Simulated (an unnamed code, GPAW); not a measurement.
# Work function of Ta2NOS MXene under honeycomb BP, AB at several levels, part 2 of 4

Wanted: work functions and dipole of Ta2NOS MXene under honeycomb BP, AB, with the cost of each level.

GPAW 26.7.0 and the unnamed code; unnamed-code plane waves; layer without images along its normal, relaxation of atoms and in-plane cell, with D3(BJ) dispersion; PAW set soft_1 (the session's first sound run).

So far. Step 2 (Relaxation): The relaxation lowered the energy of the cell by 0.664 eV.

**3. The slab's potential**

With the geometry fixed, the planar mean of the potential gives the vacuum level on each side.

This step: GPAW, PAW setups; slab in vacuum (GPAW 26.7.0).

The cell differs from the one that the last finished run ended in (c 40.966 → 24.213 Å).

Input file run.py:

```python
import json
import numpy as np
from ase import Atoms
from gpaw import GPAW, PW

slab = Atoms(
    ['S', 'Ta', 'N', 'Ta', 'O', 'P', 'B'],
    positions=[
        [0.00000, 1.84464, 8.00000],
        [1.59750, 0.92232, 9.61999],
        [-0.00000, 0.00000, 10.85688],
        [0.00000, 1.84464, 11.96541],
        [1.59750, 0.92232, 13.00978],
        [-0.00000, 0.00000, 16.21324],
        [1.59750, 0.92232, 16.21177]],
    cell=[[3.19501, 0.0, 0.0], [-1.5975, 2.76696, -0.0], [0.0, -0.0, 24.2132]],
    pbc=[True, True, False],
    magmoms=[0.0, 1.0, 0.0, 1.0, 0.0, 0.0, 0.0])

slab.calc = GPAW(mode=PW(500), xc='PBE', kpts={'size': (12, 12, 1), 'gamma': True},
                 occupations={'name': 'fermi-dirac', 'width': 0.05}, nbands='200%',
                 convergence={'density': 1e-05}, maxiter=200,
                 poissonsolver={'dipolelayer': 'xy'},
                 symmetry={'tolerance': 1e-3}, txt='slab.txt')
result = {}
energy = slab.get_potential_energy()
fermi = slab.calc.get_fermi_level()
v = slab.calc.get_electrostatic_potential().mean((0, 1)) - fermi
n = slab.calc.get_pseudo_density().mean((0, 1))
L = slab.cell[2, 2]
z = np.arange(len(v)) * L / len(v)
low, high = slab.positions[:, 2].min(), slab.positions[:, 2].max()
below, above = np.interp([low - 5.8, high + 5.8], z, v)
slopes = [np.interp(x, z, np.gradient(v, z)) for x in (low - 5.8, high + 5.8)]
eps = np.array([[slab.calc.get_eigenvalues(k, s) for k in range(len(slab.calc.get_ibz_k_points()))]
                for s in range(slab.calc.get_number_of_spins())]) - fermi
top, bottom = eps[eps < 0].max(), eps[eps > 0].min()
dipole = slab.get_dipole_moment()[2]
print(f'energy {energy:.4f} eV, Fermi level {fermi:.4f} eV, dipole {dipole:.5f} e A')
print(f'potential 5.8 A off the faces, from the Fermi level: lower {below:.4f} eV, upper {above:.4f} eV')
print(f'slope of the potential there: lower {slopes[0]:.5f}, upper {slopes[1]:.5f} eV/A')
print(f'nearest levels on the mesh: {top:.4f} and {bottom:.4f} eV')
print('magnetic moment', round(slab.get_magnetic_moment(), 3))
result.update(energy=energy, fermi=fermi, dipole=dipole, below=below, above=above, slopes=slopes, edges=[top, bottom],
              z=z.tolist(), v=v.tolist(), n=n.tolist(), positions=slab.positions.tolist(),
              forces=slab.get_forces(apply_constraint=False).tolist(), moments=slab.get_magnetic_moments().tolist())
json.dump(result, open('result.json', 'w'))
```

Started as:

```console
OMP_NUM_THREADS=1 OPENBLAS_NUM_THREADS=1 python run.py
```

Log:

```text
energy -55.5541 eV, Fermi level 1.3649 eV, dipole 0.00244 e A
potential 5.8 A off the faces, from the Fermi level: lower 5.0529 eV, upper 5.0069 eV
slope of the potential there: lower -0.00012, upper 0.00043 eV/A
nearest levels on the mesh: -0.0360 and 0.0755 eV
magnetic moment -0.0
```

This step gave:

```
dipole along the normal                    : 0.002443 e·Å
levels nearest the Fermi level on the mesh : -0.03604, 0.07549 eV from the Fermi level
upper work function                        : 5.007 eV
lower work function                        : 5.053 eV
sum of the site moments                    : 0 μB
```

The electrostatic potential energy of an electron (without an applied field's), less the Fermi level, planar mean oscillates, so the rows of the table below give means over windows of 2 Å about each position, cut where the curve ends. Its maxima inside the range that stand out by 2 % of the span (Å: eV): 8.7: -6.41, 10.5: -9.57, 11.2: -12.1, 12.7: -12.1, 14.3: 4.48. Its minima: 8.0: -18.9, 9.6: -23.8, 10.8: -15.3, 12.0: -24.4, 12.9: -12.8, 16.2: -26.3.

Electrostatic potential energy of an electron (without an applied field's), less the Fermi level, planar mean against z; means over each step:

```
z (Å)  electrostatic potential energy of an electron (without an applied field's), less the Fermi level, planar mean (eV)
    0                                                                                                                5.05
    2                                                                                                                5.05
    4                                                                                                                5.05
    6                                                                                                                4.72
    8                                                                                                               -8.53
   10                                                                                                               -16.0
   12                                                                                                               -16.8
   14                                                                                                                1.30
   16                                                                                                               -10.8
   18                                                                                                                3.85
   20                                                                                                                5.00
   22                                                                                                                5.01
   24                                                                                                                5.01
```

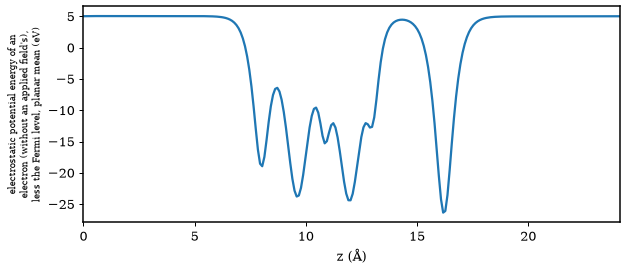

Electrostatic potential energy of an electron (without an applied field's), less the Fermi level, planar mean against z.

The pseudo valence density, planar mean oscillates, so the rows of the table below give means over windows of 1 Å about each position, cut where the curve ends. Its maxima inside the range that stand out by 2 % of the span (Å: e/Å³): 8.3: 0.507, 9.7: 1.31, 11.0: 0.765, 12.0: 1.34, 13.0: 0.901, 16.5: 0.518. Its minima: 8.7: 0.470, 10.3: 0.621, 11.2: 0.727, 12.6: 0.780, 14.3: 0.0281.

Pseudo valence density, planar mean against z; means over each step:

```
z (Å)  pseudo valence density, planar mean (e/Å³)
    4                                      1.6e-5
    5                                      3.2e-4
    6                                     0.00775
    7                                       0.147
    8                                       0.433
    9                                       0.677
   10                                       0.928
   11                                       0.746
   12                                        1.08
   13                                       0.742
   14                                       0.105
   15                                       0.120
   16                                       0.474
   17                                       0.279
   18                                      0.0256
   19                                     0.00131
   20                                      6.1e-5
```

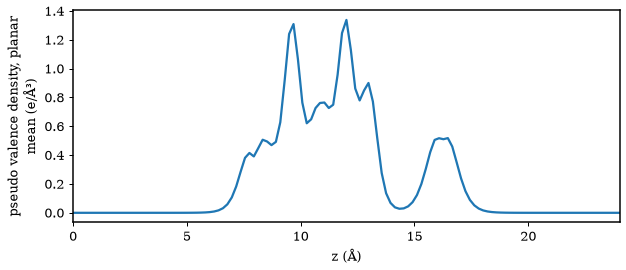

Pseudo valence density, planar mean, plotted against z.

Force by atom:

```
atom  x (eV/Å)  y (eV/Å)  z (eV/Å)   size
  S1     0.000     0.000    -0.184  0.184
 Ta2     0.000     0.000    -0.092  0.092
  N3     0.000     0.000    -0.068  0.068
 Ta4     0.000     0.000     0.048  0.048
  O5     0.000     0.000     0.026  0.026
  P6     0.000     0.000     0.108  0.108
  B7     0.000     0.000     0.051  0.051
```

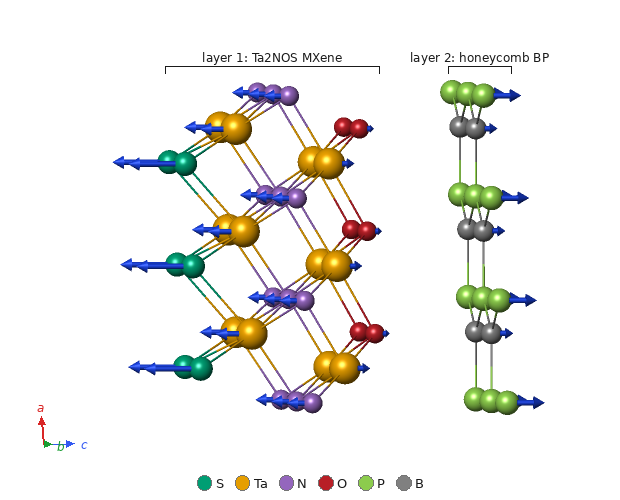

Force as arrows, the longest 0.184 eV/Å. Bonds to atoms that aren't drawn are left out. 3×2×1 cells are drawn. Some periodic images of atoms are drawn too.

The potential is flat to 4.3e-4 eV/Å where it is read, so the vacuum is wide enough. The geometry is the other program's minimum (found with a dispersion term); here the largest force on a free atom is 0.18 eV/Å.

**4. Self-consistent run: xc = "RPBE"**

The same geometry under RPBE, to see how far the functional moves the levels against the vacuum.

run.py, as its differences from that of step 3:

```diff
@@ -19,3 +19,3 @@
 
-slab.calc = GPAW(mode=PW(500), xc='PBE', kpts={'size': (12, 12, 1), 'gamma': True},
+slab.calc = GPAW(mode=PW(500), xc='RPBE', kpts={'size': (12, 12, 1), 'gamma': True},
                  occupations={'name': 'fermi-dirac', 'width': 0.05}, nbands='200%',
```

Log:

```text
energy -52.6472 eV, Fermi level 1.4778 eV, dipole 0.00286 e A
potential 5.8 A off the faces, from the Fermi level: lower 4.9527 eV, upper 4.8982 eV
slope of the potential there: lower -0.00011, upper 0.00042 eV/A
nearest levels on the mesh: -0.0349 and 0.0747 eV
magnetic moment -0.0
```

This step gave:

```
dipole along the normal                    : 0.002863 e·Å
levels nearest the Fermi level on the mesh : -0.03486, 0.07470 eV from the Fermi level
upper work function                        : 4.898 eV
lower work function                        : 4.953 eV
```

The electrostatic potential energy of an electron (without an applied field's), less the Fermi level, planar mean oscillates, so the rows of the table below give means over windows of 1 Å about each position, cut where the curve ends. Its maxima inside the range that stand out by 2 % of the span (Å: eV): 8.7: -6.51, 10.5: -9.68, 11.2: -12.2, 12.7: -12.2, 14.3: 4.27. Its minima: 8.0: -19.0, 9.6: -23.9, 10.8: -15.4, 12.0: -24.5, 12.9: -12.9, 16.2: -26.5.

The electrostatic potential energy of an electron (without an applied field's), less the Fermi level, planar mean by z; means over each step:

```
z (Å)  electrostatic potential energy of an electron (without an applied field's), less the Fermi level, planar mean (eV)
    0                                                                                                                4.94
    1                                                                                                                4.95
    2                                                                                                                4.95
    3                                                                                                                4.95
    4                                                                                                                4.95
    5                                                                                                                4.95
    6                                                                                                                4.82
    7                                                                                                                1.86
    8                                                                                                               -13.4
    9                                                                                                               -12.3
   10                                                                                                               -17.0
   11                                                                                                               -13.4
   12                                                                                                               -20.8
   13                                                                                                               -9.40
   14                                                                                                                3.41
   15                                                                                                                2.07
   16                                                                                                               -17.6
   17                                                                                                               -3.74
   18                                                                                                                4.40
   19                                                                                                                4.87
   20                                                                                                                4.90
   21                                                                                                                4.90
   22                                                                                                                4.90
   23                                                                                                                4.90
   24                                                                                                                4.90
```

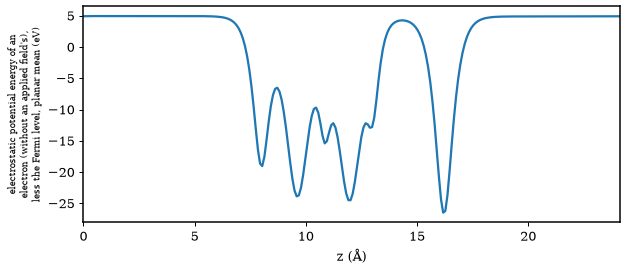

Electrostatic potential energy of an electron (without an applied field's), less the Fermi level, planar mean against z.

The pseudo valence density, planar mean oscillates, so the rows of the table below give means over windows of 1 Å about each position, cut where the curve ends. Its maxima inside the range that stand out by 2 % of the span (Å: e/Å³): 8.3: 0.507, 9.7: 1.31, 11.0: 0.765, 12.0: 1.34, 13.0: 0.900, 16.5: 0.517. Its minima: 8.7: 0.470, 10.3: 0.621, 11.2: 0.727, 12.6: 0.780, 14.3: 0.0270.

Table of pseudo valence density, planar mean by z; means over each step:

```
z (Å)  pseudo valence density, planar mean (e/Å³)
    4                                      1.7e-5
    5                                      3.4e-4
    6                                     0.00769
    7                                       0.147
    8                                       0.433
    9                                       0.676
   10                                       0.928
   11                                       0.746
   12                                        1.09
   13                                       0.742
   14                                       0.104
   15                                       0.120
   16                                       0.474
   17                                       0.279
   18                                      0.0254
   19                                     0.00131
   20                                      6.5e-5
```

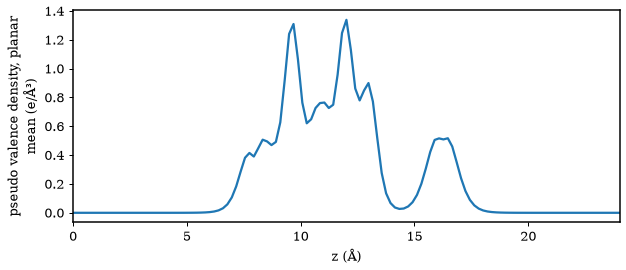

Pseudo valence density, planar mean, plotted against z.

Force by atom:

```
atom  x (eV/Å)  y (eV/Å)  z (eV/Å)   size
  S1     0.000     0.000    -0.402  0.402
 Ta2     0.000     0.000    -0.174  0.174
  N3     0.000     0.000    -0.095  0.095
 Ta4     0.000     0.000     0.023  0.023
  O5     0.000     0.000     0.256  0.256
  P6     0.000     0.000     0.173  0.173
  B7     0.000     0.000     0.083  0.083
```

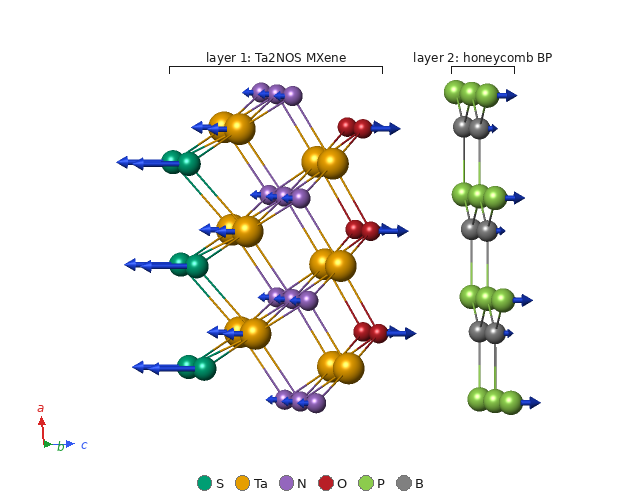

Force as arrows, the longest 0.402 eV/Å. Bonds to atoms that aren't drawn are left out. 3×2×1 cells are drawn. Some periodic images of atoms are drawn too.

The upper face's work function is 4.898 eV, against 5.007 eV in the first plane-wave PBE run at this geometry.

**5. Self-consistent run: xc = "LDA"**

The same geometry under LDA, to see how far the functional moves the levels against the vacuum.

run.py, as its differences from that of step 4:

```diff
@@ -19,3 +19,3 @@
 
-slab.calc = GPAW(mode=PW(500), xc='RPBE', kpts={'size': (12, 12, 1), 'gamma': True},
+slab.calc = GPAW(mode=PW(500), xc='LDA', kpts={'size': (12, 12, 1), 'gamma': True},
                  occupations={'name': 'fermi-dirac', 'width': 0.05}, nbands='200%',
```

Log:

```text
energy -61.7135 eV, Fermi level 1.0725 eV, dipole 0.00282 e A
potential 5.8 A off the faces, from the Fermi level: lower 5.3156 eV, upper 5.2618 eV
slope of the potential there: lower -0.00014, upper 0.00041 eV/A
nearest levels on the mesh: -0.0411 and 0.0792 eV
magnetic moment 0.0
```

This step gave:

```yaml
dipole_along_the_normal: 0.002822 e·Å
levels_nearest_the_fermi_level_on_the_mesh: -0.04111, 0.07919 eV from the Fermi level
upper_work_function: 5.262 eV
lower_work_function: 5.316 eV
```

The upper face's work function is 5.262 eV, against 5.007 eV in the first plane-wave PBE run at this geometry.

**6. OptPBE vdW: xc = "optPBE-vdW"**

The same geometry under optPBE-vdW, to see how far the functional moves the levels against the vacuum (the van der Waals functionals take revPBE setups).

run.py, as its differences from that of step 5:

```diff
@@ -19,3 +19,3 @@
 
-slab.calc = GPAW(mode=PW(500), xc='LDA', kpts={'size': (12, 12, 1), 'gamma': True},
+slab.calc = GPAW(mode=PW(500), xc='optPBE-vdW', kpts={'size': (12, 12, 1), 'gamma': True},
                  occupations={'name': 'fermi-dirac', 'width': 0.05}, nbands='200%',
```

Log:

```text
energy -105.8082 eV, Fermi level 1.2169 eV, dipole 0.00492 e A
potential 5.8 A off the faces, from the Fermi level: lower 5.2971 eV, upper 5.2004 eV
slope of the potential there: lower -0.00012, upper 0.00043 eV/A
nearest levels on the mesh: -0.0392 and 0.0782 eV
magnetic moment 0.0
```

This step gave:

```
dipole along the normal                    : 0.004919 e·Å
levels nearest the Fermi level on the mesh : -0.03921, 0.07820 eV from the Fermi level
upper work function                        : 5.200 eV
lower work function                        : 5.297 eV
```

The electrostatic potential energy of an electron (without an applied field's), less the Fermi level, planar mean oscillates, so the rows of the table below give means over windows of 2.5 Å about each position, cut where the curve ends. Its maxima inside the range that stand out by 2 % of the span (Å: eV): 8.7: -6.40, 10.5: -9.56, 11.2: -12.1, 12.7: -12.0, 14.3: 4.62. Its minima: 8.0: -18.9, 9.6: -23.8, 10.8: -15.3, 12.0: -24.4, 12.9: -12.7, 16.2: -26.2.

The electrostatic potential energy of an electron (without an applied field's), less the Fermi level, planar mean by z; means over each step:

```
z (Å)  electrostatic potential energy of an electron (without an applied field's), less the Fermi level, planar mean (eV)
  0.0                                                                                                                5.29
  2.5                                                                                                                5.30
  5.0                                                                                                                5.27
  7.5                                                                                                               -4.65
 10.0                                                                                                               -14.9
 12.5                                                                                                               -13.1
 15.0                                                                                                               -2.47
 17.5                                                                                                               -1.31
 20.0                                                                                                                5.19
 22.5                                                                                                                5.20
```

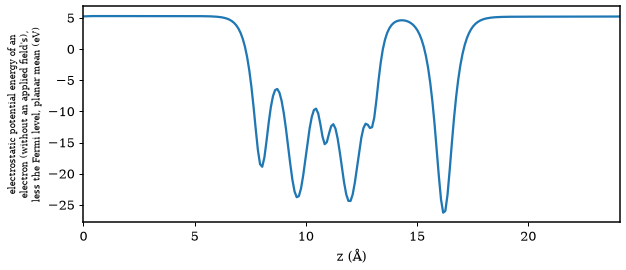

Electrostatic potential energy of an electron (without an applied field's), less the Fermi level, planar mean, plotted against z.

The upper face's work function is 5.200 eV, against 5.007 eV in the first plane-wave PBE run at this geometry.

(Continued in part 3 of 4.)

[Logs are printed without paths, hosts, clocks, repeated set-up lines and the standing remarks that a program may print on its own settings, such as how far it seeks lower states.]

[Hosts, paths, dates, database ids (printed as entryN), source tags and the programs' standing remarks are cut or masked in the printed files.]
